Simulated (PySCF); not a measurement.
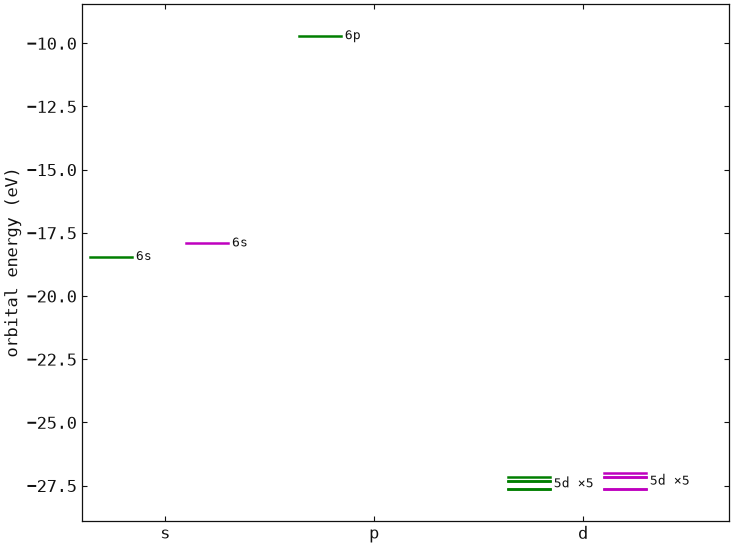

*Orbital energies of the mean field, from the top down to −27.6 eV, by angular momentum, α spin at the left of each column and β at the right; ×n counts the orbitals under one label.*

The highest filled orbital is 6p α at −9.70 eV, the lowest empty one p α at −9.26 eV.

## Atomic calculation for Pb⁺

Pb⁺, configuration 1s2 2s2 2p6 3s2 3p6 3d10 4s2 4p6 4d10 4f14 5s2 5p6 5d10 6s2 6p1, multiplicity 2. Computed at this level: unrestricted M06-L, jorge-DZP-DKH, spin-free X2C-1e, Gaussian nucleus (PySCF).

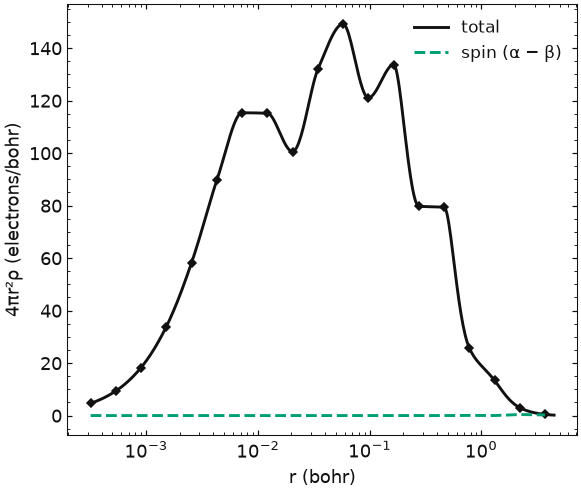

*Spherically averaged radial density 4πr²ρ of the mean field and its spin part; markers are the stored points, which are sparse, and the line is a monotone interpolation between them.*

The largest stored value is 149 electrons/bohr at r = 0.058 bohr. Root-mean-square radii of the shells: 4f 0.489, 5s 0.919, 5p 1.03, 5d 1.38, 6s 2.43, 6p 3.22 bohr.

These pictures come from the run below.

**Input file**
```python
from pyscf import gto, scf, dft, mp, cc
import basis_set_exchange as bse
mol = gto.M(atom="Pb 0 0 0", charge=1, spin=1, symmetry="D2h",
            basis=gto.basis.parse(bse.get_basis("jorge-DZP-DKH", elements=["Pb"], fmt="nwchem", header=False)),
            nucmod="G")
mf = dft.UKS(mol, xc="M06L").sfx2c1e()
mf.irrep_nelec = {'Ag': (12, 12), 'B1g': (3, 3), 'B2g': (3, 3), 'B3g': (3, 3), 'Au': (1, 1), 'B1u': (6, 6), 'B2u': (7, 6), 'B3u': (6, 6)}
mf.kernel()
```

The script is an equivalent of what the driver set up; the driver started from orbitals of its own, so the log can be shorter than this script's would be, and it computed the properties (radii, ⟨L²⟩, response) afterwards. It held the occupations shell by shell, which the script's counts by irreducible representation don't always enforce.

The run was one of a batch that the task file lists, launched with:
```bash
OMP_NUM_THREADS=1 python <driver script> TASK.json OUT
```

**The program's output (extracts)**
```
damping factor = 0
level_shift factor = 0
DIIS = <class 'pyscf.scf.diis.CDIIS'>
diis_start_cycle = 1
diis_space = 10
diis_damp = 0
SCF conv_tol = 1e-09
SCF conv_tol_grad = None
number electrons alpha = 41  beta = 40
XC functionals = M06L
    Y. Zhao and D. G. Truhlar.,  J. Chem. Phys. 125, 194101 (2006)
    Y. Zhao and D. G. Truhlar.,  J. Chem. Phys. 125, 194101 (2006)
    Y. Zhao and D. G. Truhlar.,  Theor. Chem. Acc. 120, 215 (2008)
cycle= 1 E= -20872.0281848986  delta_E= -0.0106  |g|= 0.0346  |ddm|= 0.499
cycle= 2 E= -20872.0282851764  delta_E= -0.0001  |g|= 0.00687  |ddm|= 0.0249
cycle= 3 E= -20872.0282942049  delta_E= -9.03e-06  |g|= 0.0034  |ddm|= 0.0155
cycle= 4 E= -20872.0282960932  delta_E= -1.89e-06  |g|= 4.26e-05  |ddm|= 0.00336
cycle= 5 E= -20872.0282960945  delta_E= -1.27e-09  |g|= 8.48e-06  |ddm|= 0.000326
cycle= 6 E= -20872.0282960945  delta_E= -4.37e-11  |g|= 4.77e-07  |ddm|= 5.13e-05
converged SCF energy = -20872.0282960945  <S^2> = 0.7501097  2S+1 = 2.0001097
```

**Results in brief**

- outcome: converged
- total energy: −20872.0283 hartree
- ⟨S²⟩: 0.750
- ⟨L²⟩: 2.00
- SCF iterations: 6
- hardware: 1 thread of Arm Neoverse N1, 40 GiB of memory available, shared host
- wall time: 7.6 s

**Remarks**

Radii and densities are those of the two-component orbitals, without the picture-change correction, so the innermost s shells come out slightly too small (about 1 % for 1s near Z = 40, more for heavier atoms).
